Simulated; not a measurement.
C2HClFIn (charge +1): geometry relaxation

System: C2HClFIn, charge +1, multiplicity 2.
Method: HF/3-21G, UHF.

The geometry was optimised with HF/3-21G. Figures and captions count atoms from 1; the log counts them from 0 in places.

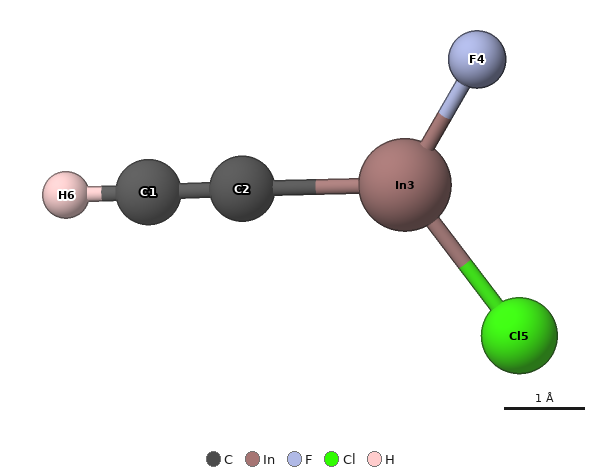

**Figure 1.** The input geometry (ball-and-stick view, seen at a tilt; atoms are numbered from 1 in the order of the input). Sticks mark near contacts. Bond lengths as drawn: Cl–In 2.39 Å, C–C 1.20 Å, C–H 1.05 Å, C–In 2.07 Å and F–In 1.90 Å.

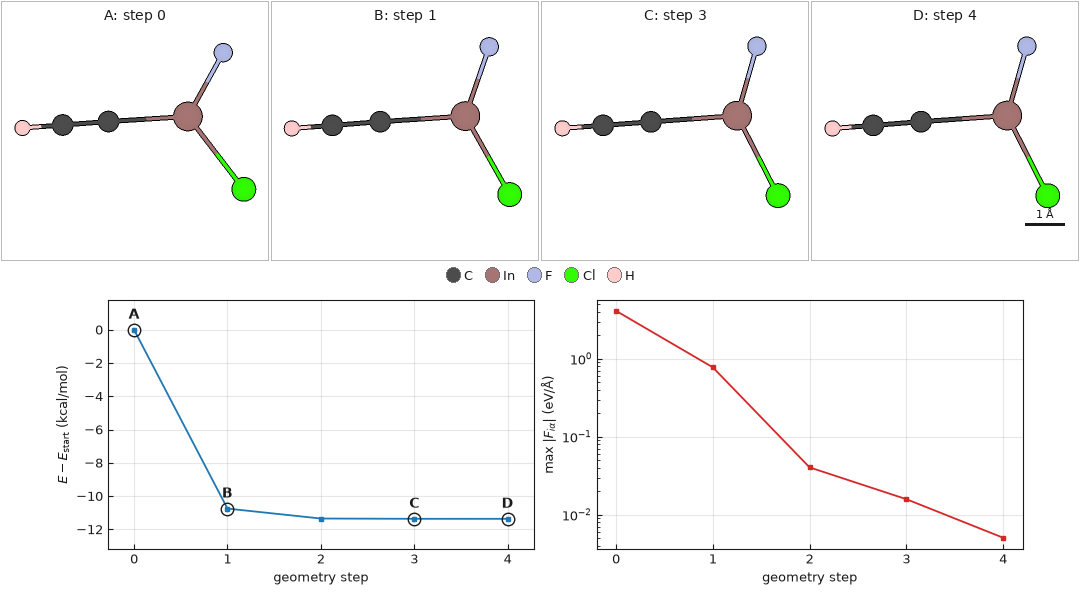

**Figure 2.** Frames of the relaxation (ball-and-stick view, seen on its broad side) above the curves, on which the letters mark them (the first geometry is step 0 here and step 1 in the log).

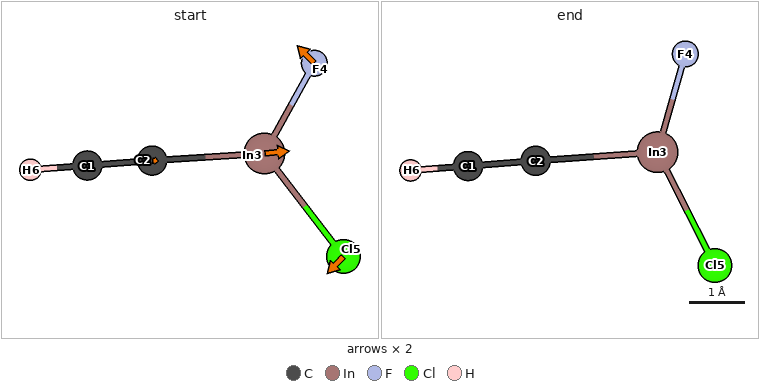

**Figure 3.** Before (left) and after (right) the relaxation, at one scale (ball-and-stick view, seen on its broad side). The orange arrows give the displacements, magnified 2 times. After 4 geometry steps the energy has fallen by 11.4 kcal/mol. The largest force component goes from 4.1 to 0.0051 eV/Å. In3 moves most after the best rigid fit: 0.24 Å. By element the largest moves are In 0.24 Å, F 0.24 Å, Cl 0.23 Å, C 0.07 Å, H 0.01 Å. Among the contacts that change: C2–In3 2.072 → 2.251 Å, C1–C2 1.197 → 1.249 Å, In3–Cl5 2.391 → 2.340 Å, In3–F4 1.901 → 1.881 Å. Among the angles that change: F4–In3–Cl5 113.6° → 137.4°, C2–In3–F4 122.6° → 109.9°, C2–In3–Cl5 123.8° → 112.7°. (Atoms are counted from 1 in the order of the input.)

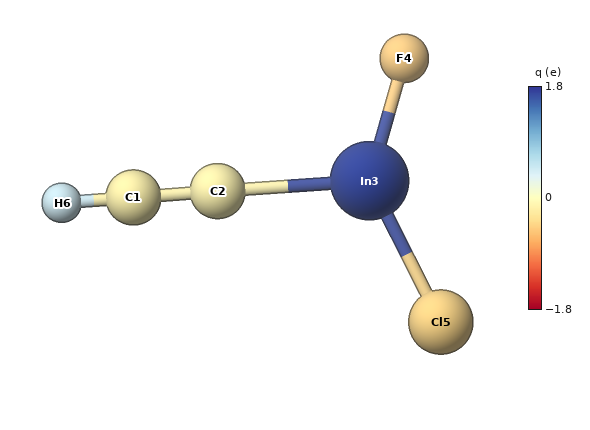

**Figure 4.** Mulliken charges, as the colour of each atom (ball-and-stick view, seen on its broad side; atoms are numbered from 1 in the order of the input; Mulliken charges depend strongly on the basis). By element: C −0.14 to −0.12, In +1.68, F −0.49, Cl −0.41 and H +0.47 e.

The input that produced these results follows, with the program's output.

Input file:
```yaml
crystal:
  periodic: [false, false, false]
  atoms:
    - {symbol: C, position_ang: [1.093510, 0.347913, 1.701219]}
    - {symbol: C, position_ang: [0.439224, 0.104992, 0.728947]}
    - {symbol: In, position_ang: [-0.684945, -0.293969, -0.965829]}
    - {symbol: F, position_ang: [-1.790452, -1.832281, -1.122988]}
    - {symbol: Cl, position_ang: [-0.725152, 1.113982, -2.898421]}
    - {symbol: H, position_ang: [1.667915, 0.559363, 2.557173]}
basis:
  gaussian: {orbitals: 3-21G.json}
total_charge: 1
magnetization: {spin_polarized: true, initial_magnetization: 1}
hamiltonian: {xc: hf}
relax: {}
```

Run as:
```bash
dft run input.yaml --threads 1 --pin off --max-ram 3480MiB --events-out events.jsonl --progress --plain --runs-dir runs
```

Output:
```
The last accepted step is kept in runs//last_step.txt (removed where the run ends without a failure and the disk answers)
Functional definition: HF
  name "HF"
  exchange = exact_x
  correlation = 0
999 factors; integrals over basis functions are off by at most 6.7e-4 eV
mean field evaluation 1: about -172701.8964 eV, gradient 3.7e1 eV
mean field evaluation 2: about -172701.9139 eV, gradient 3.7e1 eV
mean field evaluation 4: about -172707.1305 eV, gradient 2.3e0 eV
mean field evaluation 8: about -172707.1912 eV, gradient 9.7e-2 eV
mean field evaluation 16: about -172707.1929 eV, gradient 5.7e-6 eV
mean field evaluation 32: about -172707.1555 eV, gradient 3.7e-1 eV
mean field evaluation 64: about -172705.9016 eV, gradient 5.8e0 eV
mean field evaluation 96: about -172705.4013 eV, gradient 7.2e0 eV
mean field evaluation 128: about -172703.4793 eV, gradient 6.9e0 eV
mean field evaluation 160: about -172707.1897 eV, gradient 5.1e-1 eV
mean field evaluation 192: about -172707.1929 eV, gradient 6.8e-6 eV
mean field -172707.19289603 eV, -6346.8722737894 hartree, gradient 5.7e-6 eV, S^2 0.753496; 3 other end points of the search recorded, 0 dependent functions left out
the calculation of the forces begins
reference -172707.19289603 eV, -6346.8722737894 hartree; 44, 43 occupied and 31, 32 virtual orbitals, 999 factors
relax step   1: F+E_penalty+E_count = -172707.19289603 eV  Δ(F+E_penalty+E_count) = +0.000e0 eV  max|allowed force component| = 4.118e0 eV/Å  Δτ_max = 0.0000 Å  (333 SCF iters, accepted)
these checks for a lower state are left out or cut short: starts, cluster_reference, orbital_swaps, neighbouring_geometries, increment
999 factors; integrals over basis functions are off by at most 7.0e-4 eV
mean field -172707.65903159 eV, -6346.8894039551 hartree, gradient 7.5e-8 eV, S^2 0.759423; 0 other end points of the search recorded, 0 dependent functions left out
the calculation of the forces begins
reference -172707.65903159 eV, -6346.8894039551 hartree; 44, 43 occupied and 31, 32 virtual orbitals, 999 factors
relax step   2: F+E_penalty+E_count = -172707.65903159 eV  Δ(F+E_penalty+E_count) = -4.661e-1 eV  max|allowed force component| = 7.768e-1 eV/Å  Δτ_max = 0.1931 Å  (98 SCF iters, accepted)
these checks for a lower state are left out or cut short: starts, cluster_reference, orbital_swaps, neighbouring_geometries, increment
999 factors; integrals over basis functions are off by at most 7.0e-4 eV
mean field evaluation 224: about -172707.6849 eV, gradient 1.1e-5 eV
mean field -172707.68493125 eV, -6346.8903557502 hartree, gradient 5.2e-6 eV, S^2 0.759856; 0 other end points of the search recorded, 0 dependent functions left out
the calculation of the forces begins
reference -172707.68493125 eV, -6346.8903557502 hartree; 44, 43 occupied and 31, 32 virtual orbitals, 999 factors
relax step   3: F+E_penalty+E_count = -172707.68493125 eV  Δ(F+E_penalty+E_count) = -2.590e-2 eV  max|allowed force component| = 4.046e-2 eV/Å  Δτ_max = 0.0532 Å  (54 SCF iters, accepted)
these checks for a lower state are left out or cut short: starts, cluster_reference, orbital_swaps, neighbouring_geometries, increment
999 factors; integrals over basis functions are off by at most 7.0e-4 eV
mean field -172707.68564126 eV, -6346.8903818423 hartree, gradient 8.3e-6 eV, S^2 0.760000; 0 other end points of the search recorded, 0 dependent functions left out
the calculation of the forces begins
reference -172707.68564126 eV, -6346.8903818423 hartree; 44, 43 occupied and 31, 32 virtual orbitals, 999 factors
relax step   4: F+E_penalty+E_count = -172707.68564126 eV  Δ(F+E_penalty+E_count) = -7.100e-4 eV  max|allowed force component| = 1.582e-2 eV/Å  Δτ_max = 0.0172 Å  (49 SCF iters, accepted)
these checks for a lower state are left out or cut short: starts, cluster_reference, orbital_swaps, neighbouring_geometries, increment
999 factors; integrals over basis functions are off by at most 7.0e-4 eV
mean field -172707.68571582 eV, -6346.8903845825 hartree, gradient 8.7e-6 eV, S^2 0.760062; 0 other end points of the search recorded, 0 dependent functions left out
the calculation of the forces begins
reference -172707.68571582 eV, -6346.8903845825 hartree; 44, 43 occupied and 31, 32 virtual orbitals, 999 factors
relax step   5: F+E_penalty+E_count = -172707.68571582 eV  Δ(F+E_penalty+E_count) = -7.456e-5 eV  max|allowed force component| = 5.068e-3 eV/Å  Δτ_max = 0.0075 Å  (52 SCF iters, accepted)
999 factors; integrals over basis functions are off by at most 7.0e-4 eV
mean field evaluation 256: about -172707.6853 eV, gradient 5.7e-3 eV
mean field evaluation 288: about -172707.4998 eV, gradient 1.4e0 eV
mean field evaluation 320: about -172707.5808 eV, gradient 1.7e0 eV
mean field evaluation 352: about -172707.6204 eV, gradient 7.9e-2 eV
mean field evaluation 384: about -172707.6857 eV, gradient 6.0e-5 eV
mean field -172707.68571582 eV, -6346.8903845825 hartree, gradient 8.7e-6 eV, S^2 0.760062; 7 other end points of the search recorded, 0 dependent functions left out
the calculation of the forces begins
reference -172707.68571582 eV, -6346.8903845825 hartree; 44, 43 occupied and 31, 32 virtual orbitals, 999 factors
Total energy: -172707.68571582 eV, -6346.8903845825 hartree
Atom 0 at     1.090114     0.354143     1.686307 Å, force     0.001579    -0.001474     0.005068 eV/Å
Atom 1 at     0.406788     0.099306     0.672498 Å, force     0.000988     0.001920    -0.000581 eV/Å
Atom 2 at    -0.819498    -0.347291    -1.160992 Å, force    -0.000883    -0.000256    -0.001407 eV/Å
Atom 3 at    -1.768649    -1.953670    -0.920297 Å, force    -0.001646    -0.000476    -0.002624 eV/Å
Atom 4 at    -0.580000     1.277765    -2.827581 Å, force     0.000318    -0.001635     0.002781 eV/Å
Atom 5 at     1.671344     0.569747     2.550167 Å, force    -0.000356     0.001921    -0.003238 eV/Å
Dipole moment:     1.143420     0.242487     1.938585 e Å
```

Trajectory as extended XYZ (Å, eV, eV/Å), 5 frames, from step=1 to step=5:
```
6
Properties=species:S:1:pos:R:3:forces:R:3 step=1 energy=-172707.19290
C     1.0935    0.3479    1.7012    2.7814   1.0442   4.1181
C     0.4392    0.1050    0.7289   -1.8261  -0.7444  -2.6266
In   -0.6849   -0.2940   -0.9658   -1.8768  -0.5443  -2.9884
F    -1.7905   -1.8323   -1.1230    0.4433   0.3115   0.4647
Cl   -0.7252    1.1140   -2.8984    0.2231  -0.1623   0.6538
H     1.6679    0.5594    2.5572    0.2551   0.0954   0.3783
6
Properties=species:S:1:pos:R:3:forces:R:3 step=2 energy=-172707.65903
C     1.1015    0.3578    1.7041   -0.1308  -0.0576  -0.1826
C     0.4178    0.1026    0.6898    0.1821   0.0624   0.2775
In   -0.7891   -0.3295   -1.1245   -0.6783  -0.7671  -0.3292
F    -1.7942   -1.9479   -0.9784    0.5286   0.7768   0.0209
Cl   -0.6168    1.2452   -2.8574    0.0361  -0.0419   0.1264
H     1.6810    0.5718    2.5666    0.0624   0.0275   0.0870
6
Properties=species:S:1:pos:R:3:forces:R:3 step=3 energy=-172707.68493
C     1.0924    0.3526    1.6929   -0.0054  -0.0164   0.0111
C     0.4089    0.0971    0.6795    0.0268   0.0318   0.0111
In   -0.8112   -0.3396   -1.1549   -0.0405  -0.0356  -0.0329
F    -1.7681   -1.9439   -0.9322    0.0016  -0.0104   0.0167
Cl   -0.5956    1.2654   -2.8420    0.0168   0.0267  -0.0019
H     1.6737    0.5683    2.5568    0.0006   0.0040  -0.0041
6
Properties=species:S:1:pos:R:3:forces:R:3 step=4 energy=-172707.68564
C     1.0909    0.3540    1.6881    0.0095   0.0095   0.0063
C     0.4092    0.1032    0.6722   -0.0083  -0.0143   0.0024
In   -0.8180   -0.3459   -1.1598    0.0022   0.0154  -0.0158
F    -1.7682   -1.9518   -0.9218   -0.0026  -0.0077   0.0051
Cl   -0.5846    1.2744   -2.8323    0.0022  -0.0031   0.0085
H     1.6708    0.5661    2.5538   -0.0031   0.0002  -0.0064
6
Properties=species:S:1:pos:R:3:forces:R:3 step=5 energy=-172707.68572
C     1.0901    0.3541    1.6863    0.0016  -0.0015   0.0051
C     0.4068    0.0993    0.6725    0.0010   0.0019  -0.0006
In   -0.8195   -0.3473   -1.1610   -0.0009  -0.0003  -0.0014
F    -1.7686   -1.9537   -0.9203   -0.0016  -0.0005  -0.0026
Cl   -0.5800    1.2778   -2.8276    0.0003  -0.0016   0.0028
H     1.6713    0.5697    2.5502   -0.0004   0.0019  -0.0032
```

Key numbers:

- outcome: converged
- total energy: −6346.890385 hartree
- basis functions: 75
- largest force: 0.006 eV/Å
- ⟨S²⟩: 0.760
- SCF solution under orbital rotations: stable
- hardware: 1 thread of Arm Neoverse V1, 112 GiB of memory available, shared host
- wall time: 76 s
- peak memory: 0.29 GiB
